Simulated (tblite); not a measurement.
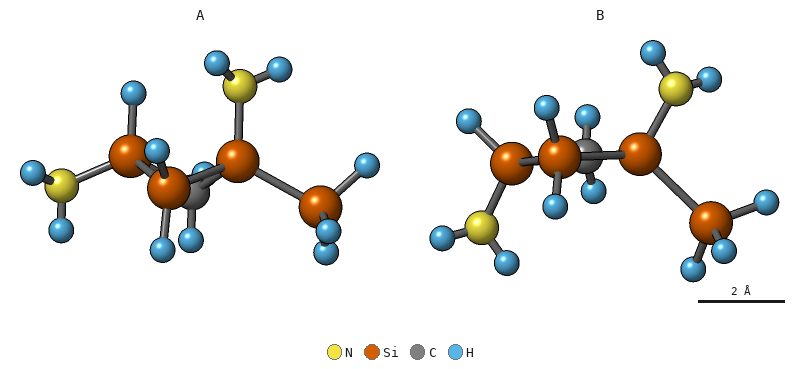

Two geometries of CH₁₂N₂Si₄, drawn at one scale. One is the start of a relaxation, the other its converged end. The picture is a ball-and-stick view, seen at a tilt.

These are results of GFN2-xTB geometry optimisation, gas phase in tblite, not measurements. 

**Which geometry has the lower energy?**

Structure B is the relaxed one. The largest move after the best rigid fit is that of an H atom, 1.65 Å. By element the largest moves are H 1.65 Å, N 1.09 Å, C 0.86 Å, Si 0.79 Å. Some distances before and after: Si–Si 2.553 → 3.051 Å, Si–Si 2.219 → 2.359 Å, Si–Si 2.208 → 2.314 Å, Si–Si 2.253 → 2.342 Å. Bond angles that change, for instance: Si–C–Si 86.1° → 103.5°, H–Si–H 116.1° → 102.9°, N–Si–H 114.8° → 102.2°. Groups turn about Si–Si by about 45°, C–Si by about 45°, Si–Si by about 40°. The energy falls by 1.645 eV in 162 geometry steps. Cost: 2.5 s on 1 thread of Intel(R) Xeon(R) Processor @ 2.70GHz, on a shared host.
